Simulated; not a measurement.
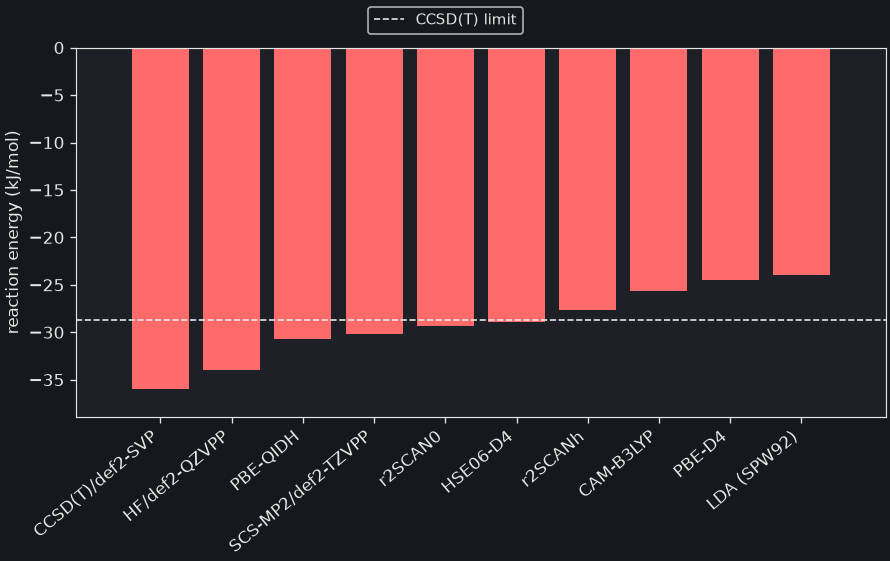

Electronic reaction energy of CH₄F₂OSi (FC(F)O[SiH3]) + InH₂OBr ([OH][InH][Br]) → InSiH₄OBr ([SiH3][O][InH][Br]) + CH₂F₂O (OC(F)F) (SMILES in brackets) at several levels (functionals in def2-TZVPP unless a basis is named), isolated molecules at PBE0-D4 triple-zeta geometries, minima by their frequencies, no zero-point or thermal terms. The line is frozen-core CCSD(T) at the basis limit (MP2 extrapolated from triple and quadruple zeta, plus CCSD(T) less MP2 in a smaller set). PBE-QIDH holds a correlation term that converges slowly with the basis, so part of the distance to the limit is basis error. No dispersion term is added to PBE-QIDH, r2SCAN0, r2SCANh and CAM-B3LYP. The distance of CCSD(T)/def2-SVP and SCS-MP2/def2-TZVPP to the limit includes basis error. Core potentials past Kr.

Which level comes closest to the line (CCSD(T) limit), and which misses most?

Closest HSE06-D4 (−28.9 kJ/mol), against −28.7 kJ/mol; farthest CCSD(T)/def2-SVP (−36.0 kJ/mol).

What range do the values span, the line included?

From −36.0 kJ/mol (CCSD(T)/def2-SVP) to −24.0 kJ/mol (LDA (SPW92)).

Caveats: no scalar relativity up to krypton; outer-core shells are correlated without core-valence functions, which makes the correlated values less sure; spin-orbit coupling is left out, and with In it can shift these values; one conformer of each flexible molecule.
